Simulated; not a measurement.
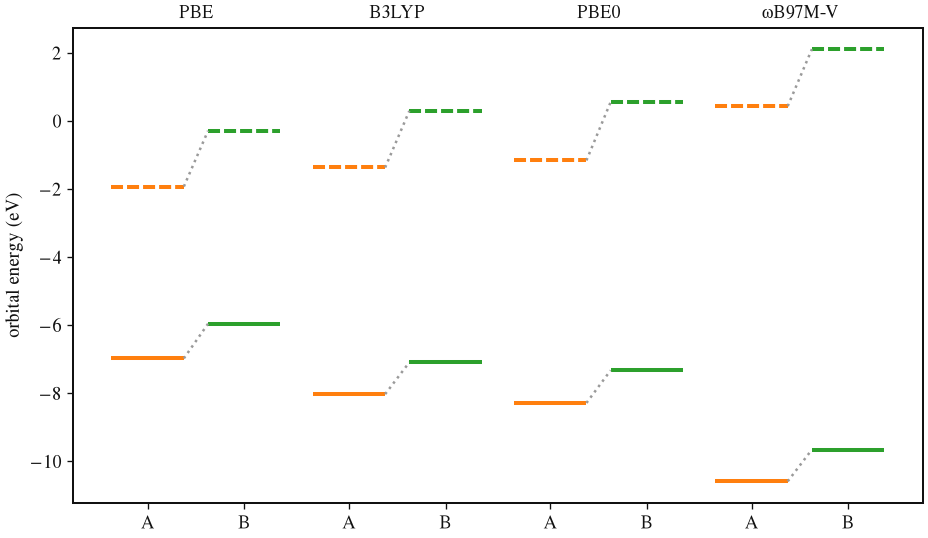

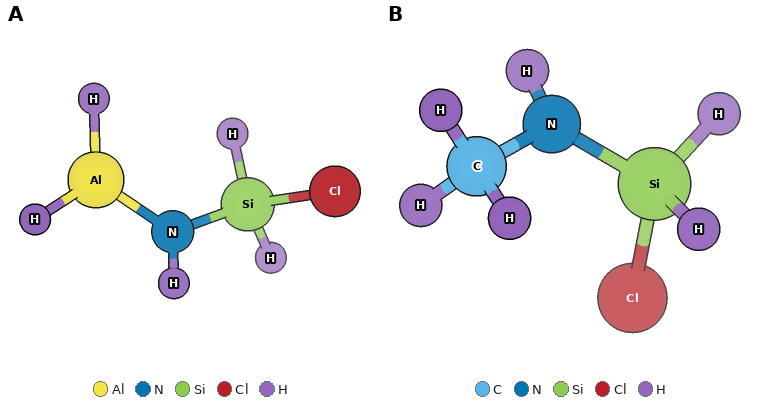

One change: A, AlSiNH₅Cl (SMILES [AlH2][NH][SiH2]Cl), becomes B, CH₆ClNSi (SMILES CN[SiH2]Cl). AlH₂ on N is replaced by CH₃. HOMO (solid) and LUMO (dashed) computed in def2-TZVPP at PBE0-D4/def2-TZVP geometries, both minima by their frequencies, gas phase. Empty levels above zero depend strongly on the basis.

Q: What does the change do to HOMO and LUMO?

A: PBE: the HOMO rises by 1.02 eV, the LUMO rises by 1.64 eV, and the separation goes from 5.05 to 5.67 eV. B3LYP: the HOMO rises by 0.93 eV, the LUMO rises by 1.66 eV, and the separation goes from 6.66 to 7.39 eV. PBE0: the HOMO rises by 0.96 eV, the LUMO rises by 1.71 eV, and the separation goes from 7.13 to 7.88 eV. ωB97M-V: the HOMO rises by 0.93 eV, the LUMO rises by 1.67 eV, and the separation goes from 11.02 to 11.77 eV.

Q: Do the functionals agree on the effect?

A: They agree on the direction for both levels; the HOMO shift lies between 0.93 and 1.02 eV and the LUMO shift between 1.64 and 1.71 eV, while the separations themselves differ by up to 6.1 eV between functionals.

Known limits of this run: one conformer of each flexible molecule.
